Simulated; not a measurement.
# Into the barrier: TiC/MgO/NbB₂

The density of states of TiC/MgO/NbB₂, layer by layer along the current (PBE). Dotted lines bound the barrier, the dashed one is the Fermi level; the scale's end colour stands for higher values too. The parts are TiC rock salt (111), MgO rock salt (111) and NbB2 AlB2 (0001). To fit on one net, parts of the stack are strained in the plane by up to 1.9 %. The barrier's end planes leave it with Mg₄O₃ in the cell rather than whole units of MgO. The stack stands between vacuum, so its outermost layers are free surfaces.

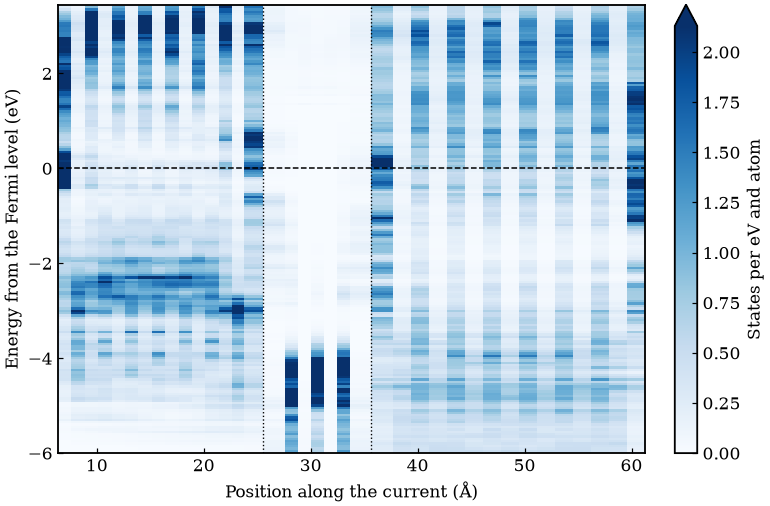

Within 0.15 eV of the Fermi level the layers inside the left electrode have 0.12 to 0.30 (C) and 0.14 to 0.74 (Ti) states per eV and atom and those inside the right one about 0.13 (B) and 0.55 to 0.78 (Nb); the barrier's first layer has 0.038 (Mg), its last one 0.094 (Mg), and those between them 0.0037 to 0.051 (O) and 0.0012 to 0.0024 (Mg). States of a metal reach a little way into an insulator beside it; here few of them are left in the middle. Only some of the empty bands were computed, so the map stops below the last of them and may lack states near its top.

The run (SCF, transmission and DOS, PBE, Mg4Ti8Nb8B14C7O3, 44 atoms, k-mesh 12×12×1, cutoff 420 eV) took 3.2 min on 4 threads of Arm Neoverse V2, shared host.
